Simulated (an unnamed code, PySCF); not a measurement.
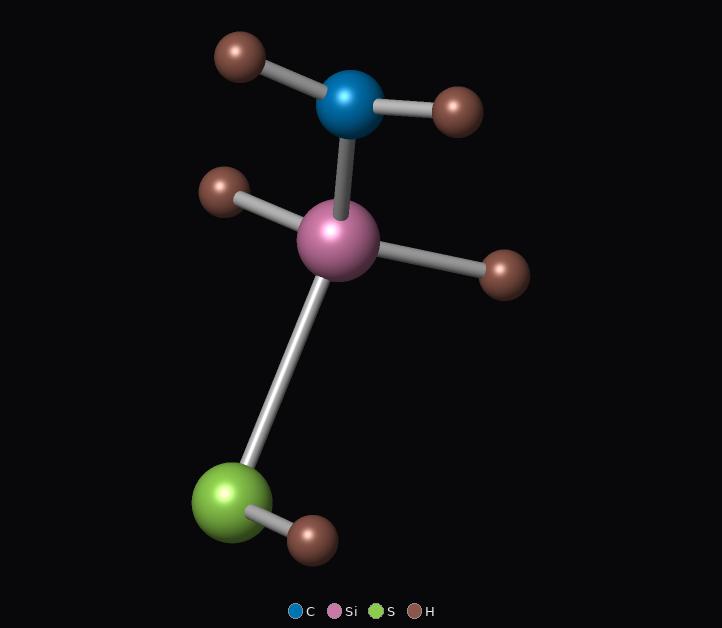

Source: calculation with the unnamed code and PySCF.

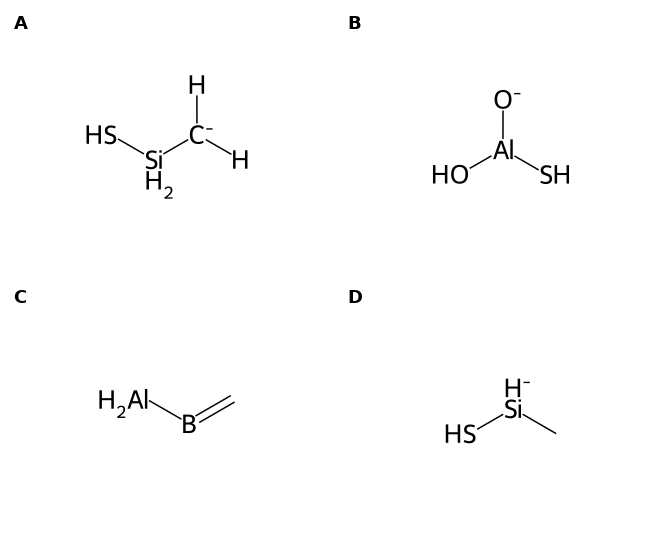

**The first picture shows one of the molecules drawn in the second. Which?**

A, `[CH2-][SiH2]S`.

Cost: 4 timed runs behind this (inputs of 6 to 8 atoms) took 36 to 84 s of wall time each, on 2 threads of Arm Neoverse V1 or Arm Neoverse V2. The hosts were shared, and the unnamed code was a development build.
